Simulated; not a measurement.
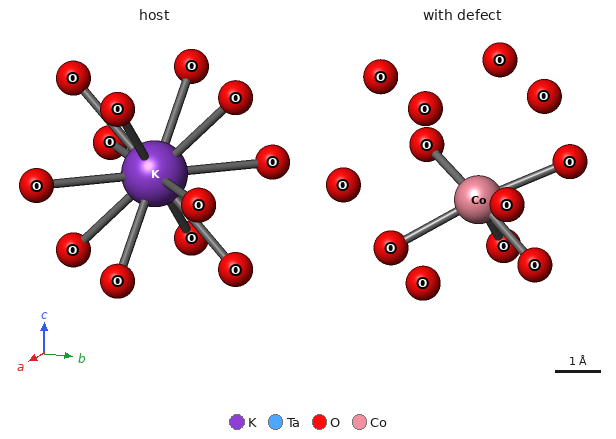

Left: perfect KTaO₃. Right: the same region with one point defect, after relaxing the atoms in a supercell of 40 sites. The picture is a ball-and-stick view of the atoms within 3.3 Å of one point, seen from a free direction.

These are results of an electronic-structure code, DFT, PBEsol, PAW, plane waves, not measurements. (plane-wave cutoff 420 eV; k-point mesh 1 × 1 × 1; mesh shifted by (0.25, 0.25, 0.25); collinear spin) Fermi-Dirac smearing of 0.01 eV. A uniform background neutralises the charged cell. The axes drawn are those of the host's conventional cell.

Which defect is it?

Answer. A potassium atom is replaced by cobalt.

The charge state of the cell is −1.

What does the relaxation do around it?

Answer. In the host the K atom has 12 O at 2.82 Å; the Co atom ends with 5 O at 1.98 to 2.25 Å. Of the host's atoms, an oxygen atom moves furthest from its site, by 0.32 Å. The Co atom itself moves 1.16 Å from where it was put. The cell's net moment is 1.00 μB.

Limits of the set-up: the periodic images lie only 8.0 Å apart, so the values are limited by the cell's size; the cell is charged, on a uniform background, and energies carry no finite-size correction.

Run time: a run of the PBEsol relaxation behind this (40 atoms in its input) took 2.5 min on 7 threads of Arm Neoverse V2. Command: `dft run in.yaml --threads 7 --pin off --max-ram 13300MiB --runs-dir r --events-out ev --progress --plain`. The machine was shared, so the time is rough. The program was a development build.
